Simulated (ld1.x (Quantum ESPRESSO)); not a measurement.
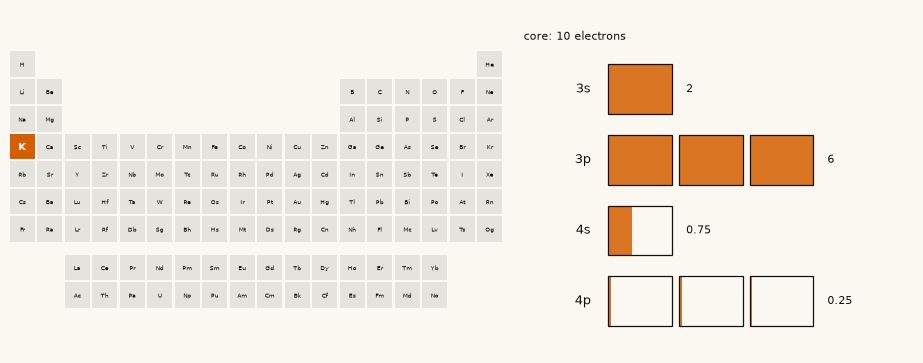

Left, the place of potassium in the periodic table; right, the valence shells of the reference configuration: a box for each of the 2l + 1 orbitals, shaded by the share of the shell that is filled, with the electron count at the right.

# Pseudopotential generation: K (part 1 of 2)

Potassium (K, Z = 19), core [Ne], reference valence 3s2 3p6 4s0.75 4p0.25, valence charge 9. Computed at this level: PAW potential, LDA (PZ), fully relativistic, made with ld1.x (Quantum ESPRESSO) 7.5.

## Input
```
 &input
   title='K', zed=19., rel=2, dft='PZ', iswitch=3,
   config='[Ar] 3d-2 4s0.75 4p0.25', rel_dist='average',
   nld=5, rlderiv=3.55, eminld=-5.0, emaxld=5.0, deld=0.02
 /
 &inputp
   pseudotype=3, lpaw=.true., tm=.true., lloc=-1, rcloc=2.95,
   nlcc=.true., new_core_ps=.true., rcore=2.15,
   which_augfun='PSQ', rmatch_augfun=1.70,
   file_pseudopw='K.UPF', file_wfcaegen='ae.wfc', file_wfcncgen='nc.wfc', file_beta='beta', file_chi='chi', file_wfcusgen='us.wfc'
 /
5
3S  1  0   2.00   0.00  2.05  2.20  0.0
4S  2  0   0.75   0.00  2.05  2.20  0.0
3P  2  1   6.00   0.00  2.45  3.20  0.0
4P  3  1   0.25   0.00  2.45  3.20  0.0
3D  3  2  -2.00   0.20  2.90  3.25  0.0
 &test
   configts(1)='3s2 3p6 4s0.75 4p0.25'
 /
```

## Input of the test run
```
 &input
   title='K', zed=19., rel=2, dft='PZ', iswitch=2,
   config='[Ar] 3d-2 4s0.75 4p0.25', rel_dist='average'
 /
 &test
   file_pseudo='K.UPF', nconf=7,
   configts(1)='3s2 3p6 4s0.75 4p0.25',
   configts(2)='3s2 3p6 4s1 4p0',
   configts(3)='3s2 3p6 4s0 4p0',
   configts(4)='3s2 3p6 4s0.5 4p0',
   configts(5)='3s2 3p5 4s1 4p0',
   configts(6)='3s1 3p6 4s1 4p0',
   configts(7)='3s2 3p6 4s0 4p1'
 /
```

Command:
```bash
ld1.x < K.in > K.out
```

## The program's output
```
     Program LD1 v.7.5

     !!!!!!!!!!!!!!!!!!! WARNING !!!!!!!!!!!!!!!!!!!!!!!
     Message from routine ld1_readin:
     US requires at least two energies per channel 3D
     !!!!!!!!!!!!!!!!!!!!!!!!!!!!!!!!!!!!!!!!!!!!!!!!!!!

     !!!!!!!!!!!!!!!!!!! WARNING !!!!!!!!!!!!!!!!!!!!!!!
     Message from routine ld1_readin:
     US requires at least two energies per channel 3D
     !!!!!!!!!!!!!!!!!!!!!!!!!!!!!!!!!!!!!!!!!!!!!!!!!!!
     --------------------------- All-electron run ----------------------------

     K
     dirac relativistic calculation

     atomic number is 19.00
     dft =PZ   lsd =0 sic =0 latt =0  beta=0.20 tr2=1.0E-14
     Exchange-correlation= PZ
                           (   1   1   0   0   0   0   0)
     mesh =1165 r(mesh) = 100.03909 a.u. xmin = -7.00 dx = 0.01250
     1 Ry =  13.60569312 eV, c = 137.03599908

     n l j   nl                  e(Ry)          e(Ha)          e(eV)
     Spin orbit split results
     1 0 0.5 1S 1( 2.00)      -258.0896      -129.0448     -3511.4880
     2 0 0.5 2S 1( 2.00)       -25.9152       -12.9576      -352.5937
     2 1 0.5 2P 1( 2.00)       -20.7476       -10.3738      -282.2854
     2 1 1.5 2P 1( 4.00)       -20.5356       -10.2678      -279.4009
     3 0 0.5 3S 1( 2.00)        -2.6137        -1.3068       -35.5611
     3 1 0.5 3P 1( 2.00)        -1.4256        -0.7128       -19.3969
     3 1 1.5 3P 1( 4.00)        -1.4057        -0.7028       -19.1254
     4 0 0.5 4S 1( 0.75)        -0.1923        -0.0961        -2.6161
     4 1 0.5 4P 1( 0.08)        -0.0748        -0.0374        -1.0183
     4 1 1.5 4P 1( 0.17)        -0.0742        -0.0371        -1.0098
     Averaged results
     1 0     1S 1( 2.00)      -258.0896      -129.0448     -3511.4880
     2 0     2S 1( 2.00)       -25.9152       -12.9576      -352.5937
     2 1     2P 1( 6.00)       -20.6063       -10.3031      -280.3624
     3 0     3S 1( 2.00)        -2.6137        -1.3068       -35.5611
     3 1     3P 1( 6.00)        -1.4123        -0.7062       -19.2159
     4 0     4S 1( 0.75)        -0.1923        -0.0961        -2.6161
     4 1     4P 1( 0.25)        -0.0744        -0.0372        -1.0126

     final scf error:  1.7E-15 reached in  23 iterations

     Etot =   -1201.089701 Ry,    -600.544851 Ha,  -16341.657889 eV

     Ekin =    1208.605550 Ry,     604.302775 Ha,   16443.916215 eV
     Encl =   -2862.218131 Ry,   -1431.109066 Ha,  -38942.461546 eV
     Eh   =     516.083841 Ry,     258.041921 Ha,    7021.678373 eV
     Exc  =     -63.560961 Ry,     -31.780481 Ha,    -864.790930 eV

     normalization and overlap integrals

     s(1S/1S) =  1.000000  <r> =   0.0812  <r2> =    0.0089  r(max) =   0.0533
     s(2S/2S) =  1.000000  <r> =   0.3889  <r2> =    0.1794  r(max) =   0.3184
     s(2P/2P) =  1.000000  <r> =   0.3495  <r2> =    0.1517  r(max) =   0.2607
     s(2P/2P) =  1.000000  <r> =   0.3520  <r2> =    0.1537  r(max) =   0.2640
     s(3S/3S) =  1.000000  <r> =   1.2703  <r2> =    1.8725  r(max) =   1.0704
     s(3P/3P) =  1.000000  <r> =   1.4306  <r2> =    2.4398  r(max) =   1.1538
     s(3P/3P) =  1.000000  <r> =   1.4397  <r2> =    2.4712  r(max) =   1.1538
     s(4S/4S) =  1.000000  <r> =   4.8761  <r2> =   27.5520  r(max) =   3.9771
     s(4P/4P) =  1.000000  <r> =   6.9460  <r2> =   56.1483  r(max) =   5.7148
     s(4P/4P) =  1.000000  <r> =   6.9764  <r2> =   56.6251  r(max) =   5.7148

     ------------------------ End of All-electron run ------------------------

     --------------------- Generating PAW atomic setup --------------------

      Generating local potential from pseudized AE potential:
      Matching radius rcloc =   2.9500

      Local pseudo, rcloc= 2.946 Estimated cut-off energy=     2.80 Ry

      Computing core charge for nlcc:

       r > 2.16 : true rho core
      Core charge pseudized with two Bessel functions
      Integrated core pseudo-charge :   0.00

     Fully relativistic calculation: |psi|^2

     Wfc 3S LC norm =  0.99986286 SC norm =  0.00013713 missing  0.00000001
     Speed at rcutus      0.423 a.u.,  v/c =  0.003087,  (v/c)^2 = -0.00000953

     Wfc 4S LC norm =  0.99998919 SC norm =  0.00000966 missing  0.00000115
     Speed at rcutus      0.251 a.u.,  v/c =  0.001831,  (v/c)^2 =  0.00000335

     Wfc 3P LC norm =  0.99989047 SC norm =  0.00010951 missing  0.00000002
     Speed at rcutus      0.161 a.u.,  v/c =  0.001173,  (v/c)^2 = -0.00000138

     Wfc 3P LC norm =  0.99989162 SC norm =  0.00010831 missing  0.00000007
     Speed at rcutus      0.162 a.u.,  v/c =  0.001182,  (v/c)^2 = -0.00000140

     Wfc 4P LC norm =  0.99999477 SC norm =  0.00000486 missing  0.00000038
     Speed at rcutus      0.175 a.u.,  v/c =  0.001275,  (v/c)^2 =  0.00000163

     Wfc 4P LC norm =  0.99999480 SC norm =  0.00000367 missing  0.00000153
     Speed at rcutus      0.173 a.u.,  v/c =  0.001260,  (v/c)^2 =  0.00000159
      Wfc-us  3S rcutus= 2.183  Estimated cut-off energy=    11.38 Ry
      Wfc-us  4S rcutus= 2.183  Estimated cut-off energy=    23.41 Ry
      Wfc-us  3P rcutus= 3.176  Estimated cut-off energy=     8.66 Ry
      Wfc-us  3P rcutus= 3.176  Estimated cut-off energy=     8.65 Ry
      Wfc-us  4P rcutus= 3.176  Estimated cut-off energy=    16.48 Ry
      Wfc-us  4P rcutus= 3.176  Estimated cut-off energy=    16.47 Ry
      Wfc-us  3D rcutus= 3.256  Estimated cut-off energy=    11.13 Ry
      Wfc-us  3D rcutus= 3.256  Estimated cut-off energy=    11.13 Ry

     Required augmentation: PSQ   radius:    1.700000

     Q pseudized with Bessel functions
     Expected ecutrho=     126.3395 due to l1=  2   l2=  2

     Estimated PAW energy = -109.773777 Ryd

     The PAW screened D coefficients
    -1.29743    -0.08978     0.00000     0.00000     0.00000     0.00000
     0.00000     0.00000
    -0.08978    -0.13880     0.00000     0.00000     0.00000     0.00000
     0.00000     0.00000
     0.00000     0.00000    -1.38322     0.00000    -0.12087     0.00000
     0.00000     0.00000
     0.00000     0.00000     0.00000    -1.36136     0.00000    -0.11999
     0.00000     0.00000
     0.00000     0.00000    -0.12087     0.00000    -0.44068     0.00000
     0.00000     0.00000
     0.00000     0.00000     0.00000    -0.11999     0.00000    -0.42739
     0.00000     0.00000
     0.00000     0.00000     0.00000     0.00000     0.00000     0.00000
    -0.06055     0.00000
     0.00000     0.00000     0.00000     0.00000     0.00000     0.00000
     0.00000    -0.06051

     The PAW descreened D coefficients (US)
    -1.60287    -0.57086     0.00000     0.00000     0.00000     0.00000
     0.00000     0.00000
    -0.57086    -0.45374     0.00000     0.00000     0.00000     0.00000
     0.00000     0.00000
     0.00000     0.00000     0.52507     0.00000    -0.26907     0.00000
     0.00000     0.00000
     0.00000     0.00000     0.00000     0.52050     0.00000    -0.26718
     0.00000     0.00000
     0.00000     0.00000    -0.26907     0.00000    -0.93957     0.00000
     0.00000     0.00000
     0.00000     0.00000     0.00000    -0.26718     0.00000    -0.91333
     0.00000     0.00000
     0.00000     0.00000     0.00000     0.00000     0.00000     0.00000
     0.22159     0.00000
     0.00000     0.00000     0.00000     0.00000     0.00000     0.00000
     0.00000     0.22047

     ------------------- End of pseudopotential generation -------------------

     --------------------------- All-electron run ----------------------------

     K
     dirac relativistic calculation

     atomic number is 19.00
     dft = SLA  PZ   NOGX NOGC   lsd =0 sic =0 latt =0  beta=0.20 tr2=1.0E-14
     Exchange-correlation=  SLA  PZ   NOGX NOGC
                           (   1   1   0   0   0   0   0)
     mesh =1165 r(mesh) = 100.03909 a.u. xmin = -7.00 dx = 0.01250
     1 Ry =  13.60569312 eV, c = 137.03599908

     n l j   nl                  e(Ry)          e(Ha)          e(eV)
     Spin orbit split results
     1 0 0.5 1S 1( 2.00)      -258.0896      -129.0448     -3511.4880
     2 0 0.5 2S 1( 2.00)       -25.9152       -12.9576      -352.5937
     2 1 0.5 2P 1( 2.00)       -20.7476       -10.3738      -282.2854
     2 1 1.5 2P 1( 4.00)       -20.5356       -10.2678      -279.4009
     3 0 0.5 3S 1( 2.00)        -2.6137        -1.3068       -35.5611
     3 1 0.5 3P 1( 2.00)        -1.4256        -0.7128       -19.3969
     3 1 1.5 3P 1( 4.00)        -1.4057        -0.7028       -19.1254
     4 0 0.5 4S 1( 0.75)        -0.1923        -0.0961        -2.6161
     4 1 0.5 4P 1( 0.08)        -0.0748        -0.0374        -1.0183
     4 1 1.5 4P 1( 0.17)        -0.0742        -0.0371        -1.0098
     Averaged results
     1 0     1S 1( 2.00)      -258.0896      -129.0448     -3511.4880
     2 0     2S 1( 2.00)       -25.9152       -12.9576      -352.5937
     2 1     2P 1( 6.00)       -20.6063       -10.3031      -280.3624
     3 0     3S 1( 2.00)        -2.6137        -1.3068       -35.5611
     3 1     3P 1( 6.00)        -1.4123        -0.7062       -19.2159
     4 0     4S 1( 0.75)        -0.1923        -0.0961        -2.6161
     4 1     4P 1( 0.25)        -0.0744        -0.0372        -1.0126

     final scf error:  1.7E-15 reached in  23 iterations

     Etot =   -1201.089701 Ry,    -600.544851 Ha,  -16341.657889 eV

     Ekin =    1208.605550 Ry,     604.302775 Ha,   16443.916215 eV
     Encl =   -2862.218131 Ry,   -1431.109066 Ha,  -38942.461546 eV
     Eh   =     516.083841 Ry,     258.041921 Ha,    7021.678373 eV
     Exc  =     -63.560961 Ry,     -31.780481 Ha,    -864.790930 eV

     normalization and overlap integrals

     s(1S/1S) =  1.000000  <r> =   0.0812  <r2> =    0.0089  r(max) =   0.0533
     s(2S/2S) =  1.000000  <r> =   0.3889  <r2> =    0.1794  r(max) =   0.3184
     s(2P/2P) =  1.000000  <r> =   0.3495  <r2> =    0.1517  r(max) =   0.2607
     s(2P/2P) =  1.000000  <r> =   0.3520  <r2> =    0.1537  r(max) =   0.2640
     s(3S/3S) =  1.000000  <r> =   1.2703  <r2> =    1.8725  r(max) =   1.0704
     s(3P/3P) =  1.000000  <r> =   1.4306  <r2> =    2.4398  r(max) =   1.1538
     s(3P/3P) =  1.000000  <r> =   1.4397  <r2> =    2.4712  r(max) =   1.1538
     s(4S/4S) =  1.000000  <r> =   4.8761  <r2> =   27.5520  r(max) =   3.9771
     s(4P/4P) =  1.000000  <r> =   6.9460  <r2> =   56.1483  r(max) =   5.7148
     s(4P/4P) =  1.000000  <r> =   6.9764  <r2> =   56.6251  r(max) =   5.7148

     ------------------------ End of All-electron run ------------------------

     Computing logarithmic derivative in   3.53188
     Computing logarithmic derivative in   3.53188
     Computing the partial wave expansion
     R is outside the sphere for l=    0 j= 0.50
     R is outside the sphere for l=    0 j= 0.50
     R is outside the sphere for l=    1 j= 0.50
     R is outside the sphere for l=    1 j= 0.50
     R is outside the sphere for l=    1 j= 1.50
     R is outside the sphere for l=    1 j= 1.50
     R is outside the sphere for l=    2 j= 1.50
     R is outside the sphere for l=    2 j= 2.50

     ---------------------- Testing the pseudopotential ----------------------

     K
     dirac relativistic calculation

     atomic number is 19.00   valence charge is  9.00
     dft = SLA  PZ   NOGX NOGC   lsd =0 sic =0 latt =0  beta=0.20 tr2=1.0E-14
     mesh =1165 r(mesh) = 100.03909 xmin = -7.00 dx = 0.01250

     n l  j  nl             e AE (Ry)       e PS (Ry)    De AE-PS (Ry)
     1 0 0.5 3S   1( 2.00)       -2.61369       -2.61369       -0.00000
     2 1 0.5 3P   1( 2.00)       -1.42565       -1.42565       -0.00000
     2 1 1.5 3P   1( 4.00)       -1.40569       -1.40569       -0.00000
     2 0 0.5 4S   1( 0.75)       -0.19228       -0.19228        0.00000
     3 1 0.5 4P   1( 0.08)       -0.07484       -0.07484       -0.00000
     3 1 1.5 4P   1( 0.17)       -0.07422       -0.07422       -0.00000

     eps = 1.1E-15  iter =  3

     Etot =   -1201.089701 Ry,    -600.544851 Ha,  -16341.657889 eV
     Etotps =  -109.773776 Ry,     -54.886888 Ha,   -1493.548304 eV

     Ekin =      70.657945 Ry,      35.328973 Ha,     961.350317 eV
     Encl =    -162.230195 Ry,     -81.115097 Ha,   -2207.254247 eV
     Ehrt =      45.359437 Ry,      22.679718 Ha,     617.146574 eV
     Ecxc =     -63.560962 Ry,     -31.780481 Ha,    -864.790947 eV
     (Ecc =      -0.000061 Ry,      -0.000030 Ha,      -0.000830 eV)

     ---------------------- End of pseudopotential test ----------------------
```

## Output of the test run (extracts)
```
     ---------------------- Testing the pseudopotential ----------------------

     K
     dirac relativistic calculation

     atomic number is 19.00   valence charge is  9.00
     dft =SLA  PZ   NOGX NOGC   lsd =0 sic =0 latt =0  beta=0.20 tr2=1.0E-14
     mesh =1165 r(mesh) = 100.03909 xmin = -7.00 dx = 0.01250

     n l  j  nl             e AE (Ry)       e PS (Ry)    De AE-PS (Ry)
     1 0 0.5 3S   1( 2.00)       -2.61369       -2.61369       -0.00000
     2 1 0.5 3P   1( 2.00)       -1.42565       -1.42565       -0.00000
     2 1 1.5 3P   1( 4.00)       -1.40569       -1.40569       -0.00000
     2 0 0.5 4S   1( 0.75)       -0.19228       -0.19228        0.00000
     3 1 0.5 4P   1( 0.08)       -0.07484       -0.07484       -0.00000
     3 1 1.5 4P   1( 0.17)       -0.07422       -0.07422       -0.00000

     eps = 1.1E-15  iter =  3

     Etot =   -1201.089701 Ry,    -600.544851 Ha,  -16341.657889 eV
     Etotps =  -109.773776 Ry,     -54.886888 Ha,   -1493.548304 eV

     Ekin =      70.657945 Ry,      35.328973 Ha,     961.350317 eV
     Encl =    -162.230195 Ry,     -81.115097 Ha,   -2207.254247 eV
     Ehrt =      45.359437 Ry,      22.679718 Ha,     617.146574 eV
     Ecxc =     -63.560962 Ry,     -31.780481 Ha,    -864.790947 eV
     (Ecc =      -0.000061 Ry,      -0.000030 Ha,      -0.000830 eV)

     ---------------------- End of pseudopotential test ----------------------
```

(Continued in part 2.) Outcome of the run: generated.

Run time: the calculation behind this took 1.5 s of wall time on one thread (processor not recorded).
